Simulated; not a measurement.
Run report: C2H7ClGe, nudged elastic band

- system: C2H7ClGe, SMILES C[CH](Cl)[GeH3]
- method: RKS PBE/def2-mTZVP

It belongs to a series of runs on one base structure; here: band between the two ends. Figures and captions count atoms from 1; the log counts them from 0 in places.

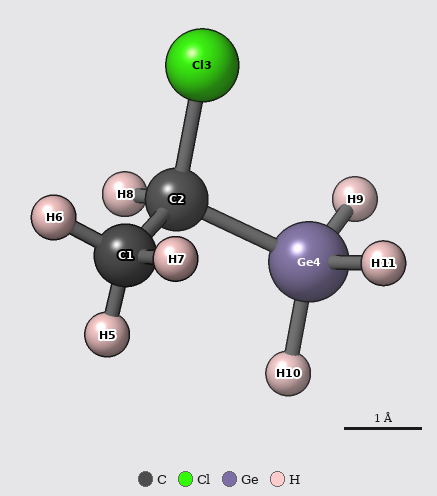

**Figure 1.** The input geometry (ball-and-stick view, seen at a tilt; atoms are numbered from 1 in the order of the input). Sticks mark near contacts. Bond lengths as drawn: C–C 1.52 Å, C–Cl 1.84 Å, C–Ge 1.99 Å, C–H 1.10 Å and Ge–H 1.55 Å.

### Input
```yaml
crystal:
  periodic: [false, false, false]
  atoms:
    - { symbol: C, position_ang: [-0.630441, 1.296043, 0.16066] }
    - { symbol: C, position_ang: [0.511677, 0.391107, -0.261285] }
    - { symbol: Cl, position_ang: [2.01573, 0.7676, 0.73245] }
    - { symbol: Ge, position_ang: [0.121591, -1.554163, -0.061422] }
    - { symbol: H, position_ang: [-1.513735, 1.099305, -0.468379] }
    - { symbol: H, position_ang: [-0.361462, 2.356416, 0.045777] }
    - { symbol: H, position_ang: [-0.914508, 1.128612, 1.209106] }
    - { symbol: H, position_ang: [0.808239, 0.595209, -1.298728] }
    - { symbol: H, position_ang: [1.346113, -2.385584, -0.508026] }
    - { symbol: H, position_ang: [-1.101629, -1.910382, -0.950588] }
    - { symbol: H, position_ang: [-0.216274, -1.840965, 1.420935] }
basis:
  gaussian: { orbitals: def2-mTZVP }
hamiltonian:
  xc: pbe
neb:
  order_check: false
  images: 4
  f_tol: 0.03
  max_iterations: 60
  climbing: false
  final_atoms:
    - { symbol: C, position_ang: [-0.65077182, 1.29189576, 0.12131737] }
    - { symbol: C, position_ang: [0.46236056, 0.37650085, -0.35326091] }
    - { symbol: Cl, position_ang: [2.05881071, 0.87081395, 0.4205224] }
    - { symbol: Ge, position_ang: [0.16451777, -1.55142632, 0.05924948] }
    - { symbol: H, position_ang: [-0.42776936, 2.3439182, -0.11039067] }
    - { symbol: H, position_ang: [-0.81037268, 1.20896076, 1.20558391] }
    - { symbol: H, position_ang: [-1.59310467, 1.0248893, -0.38419956] }
    - { symbol: H, position_ang: [0.63025095, 0.49386999, -1.43190635] }
    - { symbol: H, position_ang: [1.33954834, -2.3924222, -0.49021422] }
    - { symbol: H, position_ang: [-1.16140315, -2.00811482, -0.60971732] }
    - { symbol: H, position_ang: [0.05323435, -1.71568746, 1.59351586] }
  initial_path:
    images:
      - { positions_ang: [[-0.630441, 1.296043, 0.16066], [0.511677, 0.391107, -0.261285], [2.01573, 0.7676, 0.73245], [0.121591, -1.554163, -0.061422], [-1.513735, 1.099305, -0.468379], [-0.361462, 2.356416, 0.045777], [-0.914508, 1.128612, 1.209106], [0.808239, 0.595209, -1.298728], [1.346113, -2.385584, -0.508026], [-1.101629, -1.910382, -0.950588], [-0.216274, -1.840965, 1.420935]] }
      - { positions_ang: [[-0.59838571, 1.27080298, 0.17965016], [0.54470718, 0.39414251, -0.21975466], [1.95189315, 0.70477388, 0.85496455], [0.12839527, -1.51856845, -0.11803081], [-1.43133706, 0.91455578, 0.05919864], [-0.68552216, 2.0355677, -0.25987716], [-0.66110902, 1.54069944, 1.02174975], [0.89776224, 0.63965451, -1.2401874], [1.32365, -2.36484719, -0.51752866], [-1.0787955, -1.81105616, -1.07187605], [-0.32595741, -1.86252701, 1.33219163]] }
      - { positions_ang: [[-0.56633041, 1.24556296, 0.19864032], [0.57773737, 0.39717803, -0.17822431], [1.88805631, 0.64194776, 0.9774791], [0.13519954, -1.4829739, -0.17463961], [-1.34893912, 0.72980656, 0.58677629], [-1.00958232, 1.7147194, -0.56553131], [-0.40771003, 1.95278689, 0.8343935], [0.98728549, 0.68410002, -1.18164681], [1.301187, -2.34411038, -0.52703132], [-1.055962, -1.71173032, -1.1931641], [-0.43564082, -1.88408902, 1.24344826]] }
      - { positions_ang: [[-0.57039658, 1.24473351, 0.1907718], [0.56787408, 0.3942568, -0.1966195], [1.89667245, 0.66259055, 0.91509358], [0.14378489, -1.48242656, -0.15050532], [-1.13174599, 0.9787292, 0.65837395], [-1.09936446, 1.48522835, -0.33356993], [-0.54342936, 1.93204235, 0.51573239], [0.95168788, 0.66383222, -1.20828248], [1.29987407, -2.34547802, -0.52346896], [-1.06791683, -1.73127688, -1.12498997], [-0.38173915, -1.85903351, 1.27796443]] }
      - { positions_ang: [[-0.6105842, 1.26831464, 0.15604459], [0.51511732, 0.38537883, -0.2749402], [1.97774158, 0.76670225, 0.66780799], [0.15415133, -1.51692644, -0.04562792], [-0.77975768, 1.6613237, 0.27399164], [-0.95486857, 1.34709456, 0.43600699], [-1.06826702, 1.47846583, 0.06576641], [0.79096942, 0.5788511, -1.32009441], [1.3197112, -2.36895011, -0.50684159], [-1.11465999, -1.86969585, -0.86735365], [-0.1642524, -1.78736049, 1.43574014]] }
      - { positions_ang: [[-0.65077182, 1.29189576, 0.12131737], [0.46236056, 0.37650085, -0.35326091], [2.05881071, 0.87081395, 0.4205224], [0.16451777, -1.55142632, 0.05924948], [-0.42776936, 2.3439182, -0.11039067], [-0.81037268, 1.20896076, 1.20558391], [-1.59310467, 1.0248893, -0.38419956], [0.63025095, 0.49386999, -1.43190635], [1.33954834, -2.3924222, -0.49021422], [-1.16140315, -2.00811482, -0.60971732], [0.05323435, -1.71568746, 1.59351586]] }
```

Run on 2 threads of Arm Neoverse V1, 24 GiB of memory available, shared host.

Run as:
```bash
dft run input.yaml --threads 2 --pin off --max-ram 3072MiB --backend cpu --events-out ev --progress --plain --runs-dir out
```

### Log
```
Engine: dft, aarch64-unknown-linux-gnu
Functional definition: PBE
  parameter kappa = 0.804
  parameter beta = 0.06672455060314922
  exchange = pbe_x(kappa = kappa, mu = beta*pi^2/3)
  correlation = pbe_c(beta = beta)
1248 factors; their error is unknown
mean field evaluation 1: about -71201.9414 eV, gradient 7.1e1 eV
mean field evaluation 2: about -71176.1263 eV, gradient 1.2e2 eV
mean field evaluation 4: about -71212.4764 eV, gradient 1.1e1 eV
mean field evaluation 8: about -71212.7471 eV, gradient 2.9e-1 eV
mean field evaluation 16: about -71212.6884 eV, gradient 6.3e-4 eV
mean field -71212.68841775 eV, -2617.0180296583 hartree, gradient 5.8e-5 eV, S^2 0.000000; 0 other end points of the search recorded, 0 dependent functions left out
the calculation of the forces begins
reference -71212.68846203 eV, -2617.0180312856 hartree; 34, 34 occupied and 83, 83 virtual orbitals, 1248 factors
1248 factors; their error is unknown
mean field evaluation 32: about -71212.6884 eV, gradient 9.8e-3 eV
mean field -71212.68842292 eV, -2617.0180298483 hartree, gradient 5.8e-5 eV, S^2 0.000000; 0 other end points of the search recorded, 0 dependent functions left out
[... from here on the field's lines of each further geometry are left out, up to the last ...]
NEB iter   1: max|band force component| = 3.564e2 eV/Å  barrier→ = 114.3718 eV  barrier← = 114.3718 eV  Δτ_max = 0.1935 Å  (172 SCF iters)
NEB iter   2: max|band force component| = 1.136e2 eV/Å  barrier→ = 45.5072 eV  barrier← = 45.5072 eV  Δτ_max = 0.1929 Å  (133 SCF iters)
NEB iter   3: max|band force component| = 7.053e1 eV/Å  barrier→ = 29.3662 eV  barrier← = 29.3662 eV  Δτ_max = 0.2000 Å  (128 SCF iters)
NEB iter   4: max|band force component| = 2.757e1 eV/Å  barrier→ = 15.5782 eV  barrier← = 15.5782 eV  Δτ_max = 0.2000 Å  (122 SCF iters)
NEB iter   5: max|band force component| = 1.388e1 eV/Å  barrier→ = 9.1983 eV  barrier← = 9.1983 eV  Δτ_max = 0.1701 Å  (123 SCF iters)
NEB iter   6: max|band force component| = 8.670e0 eV/Å  barrier→ = 5.3866 eV  barrier← = 5.3866 eV  Δτ_max = 0.1987 Å  (126 SCF iters)
NEB iter   7: max|band force component| = 5.152e0 eV/Å  barrier→ = 2.9480 eV  barrier← = 2.9480 eV  Δτ_max = 0.2000 Å  (122 SCF iters)
NEB iter   8: max|band force component| = 2.837e0 eV/Å  barrier→ = 1.0746 eV  barrier← = 1.0746 eV  Δτ_max = 0.2000 Å  (128 SCF iters)
NEB iter   9: max|band force component| = 4.515e0 eV/Å  barrier→ = 1.0621 eV  barrier← = 1.0621 eV  Δτ_max = 0.0981 Å  (126 SCF iters)
NEB iter  10: max|band force component| = 9.585e-1 eV/Å  barrier→ = 0.2654 eV  barrier← = 0.2654 eV  Δτ_max = 0.0808 Å  (121 SCF iters)
NEB iter  11: max|band force component| = 5.696e-1 eV/Å  barrier→ = 0.1739 eV  barrier← = 0.1739 eV  Δτ_max = 0.0686 Å  (123 SCF iters)
NEB iter  12: max|band force component| = 1.401e-1 eV/Å  barrier→ = 0.1496 eV  barrier← = 0.1496 eV  Δτ_max = 0.0419 Å  (123 SCF iters)
NEB iter  13: max|band force component| = 6.567e-2 eV/Å  barrier→ = 0.1490 eV  barrier← = 0.1490 eV  Δτ_max = 0.0236 Å  (123 SCF iters)
NEB iter  14: max|band force component| = 4.583e-2 eV/Å  barrier→ = 0.1489 eV  barrier← = 0.1489 eV  Δτ_max = 0.0094 Å  (124 SCF iters)
the calculation of the forces begins
reference -71212.54217491 eV, -2617.0126553331 hartree; 34, 34 occupied and 83, 83 virtual orbitals, 1248 factors
1248 factors; their error is unknown
mean field evaluation 608: about -71212.6027 eV, gradient 2.7e-1 eV
mean field -71212.53958839 eV, -2617.0125602802 hartree, gradient 1.1e-5 eV, S^2 0.000000; 1 other end points of the search recorded, 0 dependent functions left out
the calculation of the forces begins
reference -71212.53963246 eV, -2617.0125618998 hartree; 34, 34 occupied and 83, 83 virtual orbitals, 1248 factors
NEB iter  15: max|band force component| = 2.124e-2 eV/Å  barrier→ = 0.1488 eV  barrier← = 0.1488 eV  Δτ_max = 0.0000 Å  (317 SCF iters)
```

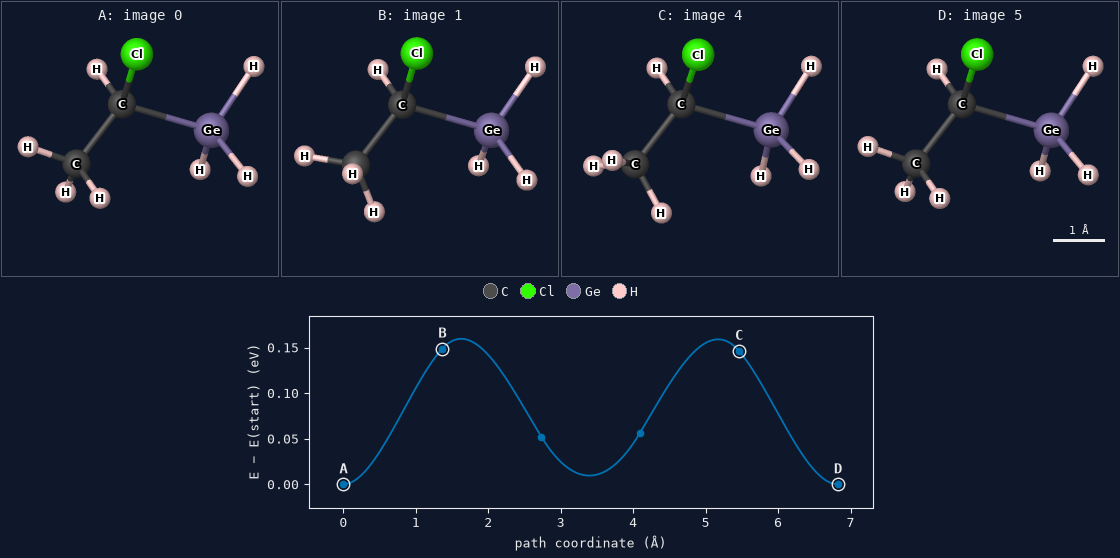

**Figure 2.** Images of the last band (counted from 0; ball-and-stick, seen at a tilt) above the energy along the path; the line is a cubic interpolation that uses the forces. The highest image is number 1, 0.149 eV above the start and 0.149 eV above the end; start and end have the same energy. The path is 6.82 Å long. The band converged in 15 iterations.

```
Total energy: -71212.53963246 eV, -2617.0125618998 hartree
Atom 0 at    -0.631555     1.301948     0.190705 Å, force    -0.000506     0.000326    -0.001341 eV/Å
Atom 1 at     0.538351     0.389798    -0.197794 Å, force    -0.001152    -0.000422    -0.004921 eV/Å
Atom 2 at     2.004649     0.691980     0.877379 Å, force     0.006384     0.009504    -0.018374 eV/Å
Atom 3 at     0.112809    -1.555675    -0.136796 Å, force     0.001063    -0.000785     0.007078 eV/Å
Atom 4 at    -1.588145     0.757906     0.222670 Å, force    -0.009310     0.006483    -0.048493 eV/Å
Atom 5 at    -0.745563     2.132595    -0.519884 Å, force     0.028639     0.031532     0.024677 eV/Å
Atom 6 at    -0.476545     1.734858     1.186739 Å, force    -0.020467    -0.039173     0.023477 eV/Å
Atom 7 at     0.901816     0.623880    -1.205644 Å, force    -0.010471    -0.005275    -0.010584 eV/Å
Atom 8 at     1.363951    -2.391754    -0.491361 Å, force     0.000556    -0.000693     0.004996 eV/Å
Atom 9 at    -1.008444    -1.822271    -1.180027 Å, force    -0.002472    -0.006070     0.013046 eV/Å
Atom 10 at    -0.406023    -1.920067     1.274514 Å, force     0.007736     0.004572     0.010439 eV/Å
Dipole moment:    -0.327607     0.031473    -0.219864 e Å
this run last wrote the band of iteration 15 to [file]
```

### The last band as extended XYZ (Å, eV, eV/Å)
```
11
Properties=species:S:1:pos:R:3:forces:R:3 image=0 energy=-71212.68842
C    -0.6304    1.2960    0.1607    0.0028   0.0075   0.0026
C     0.5117    0.3911   -0.2613    0.0061  -0.0120  -0.0045
Cl    2.0157    0.7676    0.7325   -0.0055  -0.0039   0.0004
Ge    0.1216   -1.5542   -0.0614    0.0071   0.0011  -0.0017
H    -1.5137    1.0993   -0.4684   -0.0025   0.0008  -0.0029
H    -0.3615    2.3564    0.0458   -0.0029   0.0043   0.0015
H    -0.9145    1.1286    1.2091   -0.0008   0.0000   0.0007
H     0.8082    0.5952   -1.2987   -0.0024   0.0003   0.0024
H     1.3461   -2.3856   -0.5080   -0.0005   0.0021   0.0018
H    -1.1016   -1.9104   -0.9506   -0.0037  -0.0016  -0.0002
H    -0.2163   -1.8410    1.4209    0.0022   0.0015  -0.0001
11
Properties=species:S:1:pos:R:3:forces:R:3 image=1 energy=-71212.53959
C    -0.6316    1.3019    0.1907   -0.0005   0.0003  -0.0013
C     0.5384    0.3898   -0.1978   -0.0012  -0.0004  -0.0049
Cl    2.0046    0.6920    0.8774    0.0064   0.0095  -0.0184
Ge    0.1128   -1.5557   -0.1368    0.0011  -0.0008   0.0071
H    -1.5881    0.7579    0.2227   -0.0093   0.0065  -0.0485
H    -0.7456    2.1326   -0.5199    0.0286   0.0315   0.0247
H    -0.4765    1.7349    1.1867   -0.0205  -0.0392   0.0235
H     0.9018    0.6239   -1.2056   -0.0105  -0.0053  -0.0106
H     1.3640   -2.3918   -0.4914    0.0006  -0.0007   0.0050
H    -1.0084   -1.8223   -1.1800   -0.0025  -0.0061   0.0130
H    -0.4060   -1.9201    1.2745    0.0077   0.0046   0.0104
11
Properties=species:S:1:pos:R:3:forces:R:3 image=2 energy=-71212.63592
C    -0.6222    1.2968    0.2025    0.0011  -0.0015   0.0019
C     0.5571    0.3964   -0.1390    0.0014   0.0007   0.0075
Cl    1.8856    0.5520    1.1303   -0.0138  -0.0167   0.0330
Ge    0.0957   -1.5415   -0.2284   -0.0024   0.0013  -0.0114
H    -1.3257    0.8262    0.9038    0.0299   0.0102   0.0698
H    -1.1758    1.5472   -0.7152   -0.0441  -0.0628  -0.0178
H    -0.2836    2.2392    0.6542    0.0180   0.0523  -0.0581
H     1.0364    0.7173   -1.0723    0.0176   0.0106   0.0175
H     1.3418   -2.3695   -0.6179   -0.0021   0.0025  -0.0126
H    -1.0331   -1.7649   -1.2716   -0.0002   0.0086  -0.0152
H    -0.4109   -1.9560    1.1741   -0.0053  -0.0053  -0.0144
11
Properties=species:S:1:pos:R:3:forces:R:3 image=3 energy=-71212.63169
C    -0.6207    1.3027    0.2083    0.0035   0.0016  -0.0022
C     0.5482    0.3910   -0.1420   -0.0061   0.0012  -0.0103
Cl    1.9341    0.6421    1.0435    0.0172   0.0220  -0.0309
Ge    0.0999   -1.5501   -0.1943    0.0024   0.0015   0.0119
H    -0.7712    1.3541    1.2940   -0.0384  -0.0697   0.0247
H    -1.5562    0.9309   -0.2382   -0.0011   0.0224  -0.0740
H    -0.4583    2.3257   -0.1590    0.0418   0.0414   0.0582
H     0.9750    0.6610   -1.1166   -0.0194  -0.0098  -0.0207
H     1.3534   -2.3652   -0.5881    0.0008  -0.0025   0.0154
H    -1.0044   -1.7448   -1.2711   -0.0013  -0.0118   0.0145
H    -0.4344   -2.0042    1.1840    0.0007   0.0038   0.0133
11
Properties=species:S:1:pos:R:3:forces:R:3 image=4 energy=-71212.54213
C    -0.6728    1.2876    0.1279   -0.0203   0.0212   0.0132
C     0.5030    0.3926   -0.2770    0.0004  -0.0068  -0.0029
Cl    2.0174    0.7813    0.7016    0.0070  -0.0083   0.0241
Ge    0.1622   -1.5566   -0.0315    0.0045   0.0045  -0.0085
H    -0.3394    2.1180    0.7642    0.0135   0.0250  -0.0460
H    -1.4518    0.7464    0.6850    0.0234   0.0057   0.0461
H    -1.1452    1.7257   -0.7636   -0.0295  -0.0465  -0.0044
H     0.8056    0.5867   -1.3127    0.0146   0.0060   0.0065
H     1.3347   -2.3852   -0.6065   -0.0016   0.0003  -0.0021
H    -1.1591   -1.9393   -0.7539    0.0021   0.0055  -0.0149
H     0.0109   -1.8140    1.4868   -0.0141  -0.0066  -0.0110
11
Properties=species:S:1:pos:R:3:forces:R:3 image=5 energy=-71212.68842
C    -0.6508    1.2919    0.1213    0.0000   0.0001  -0.0014
C     0.4624    0.3765   -0.3533   -0.0002  -0.0022   0.0054
Cl    2.0588    0.8708    0.4205   -0.0008  -0.0016  -0.0021
Ge    0.1645   -1.5514    0.0592    0.0015   0.0029   0.0016
H    -0.4278    2.3439   -0.1104   -0.0008  -0.0005  -0.0003
H    -0.8104    1.2090    1.2056    0.0010  -0.0003   0.0016
H    -1.5931    1.0249   -0.3842   -0.0002   0.0009   0.0002
H     0.6303    0.4939   -1.4319    0.0001   0.0019  -0.0032
H     1.3395   -2.3924   -0.4902    0.0010  -0.0007   0.0002
H    -1.1614   -2.0081   -0.6097    0.0000  -0.0011  -0.0016
H     0.0532   -1.7157    1.5935   -0.0016   0.0005  -0.0003
```

### Key numbers

```tsv
quantity	value
outcome	converged
highest image above the start	0.149 eV
highest image above the end	0.149 eV
wall time	2.7 min (CPU time 5.2 min)
peak memory	0.17 GiB
```

### Notes

Whether the highest image is a saddle point, and of what order, was not checked.
